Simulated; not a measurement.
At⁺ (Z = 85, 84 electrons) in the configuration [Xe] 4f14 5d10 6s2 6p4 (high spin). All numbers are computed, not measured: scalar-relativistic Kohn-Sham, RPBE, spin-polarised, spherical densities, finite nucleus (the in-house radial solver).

```
Z 85
configuration [Hg] 6p4
relativity scalar-relativistic
functional rpbe,pbe
spin polarised
nucleus finite rms 5.5391 fm
c 137.035999084
```

Launched within a batch that task.json describes:
```bash
python run_ks.py task.json out
```

Wanted: the radial spin density.

The curve integrates to 2 unpaired electrons, held by 6p (+2). Its largest value, 1.13 electrons/bohr, lies near r = 2.1 bohr. Regions of the opposite sign hold 0.0069 electrons in all, from the polarisation of filled shells.

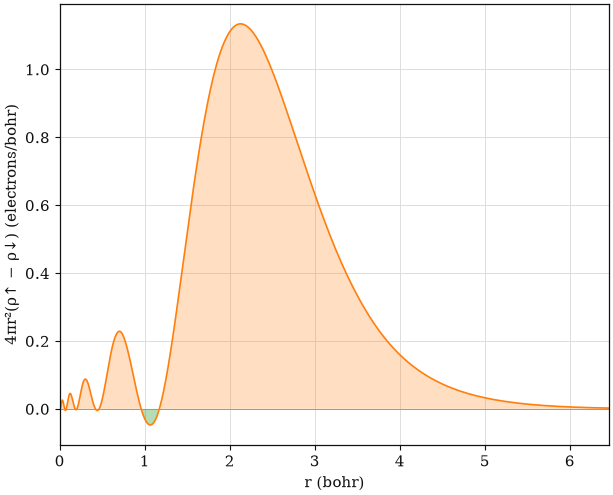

Time and hardware: the run behind this took 0.44 s of wall time on one thread of Intel Xeon Platinum 8259CL. The host was shared with other jobs.
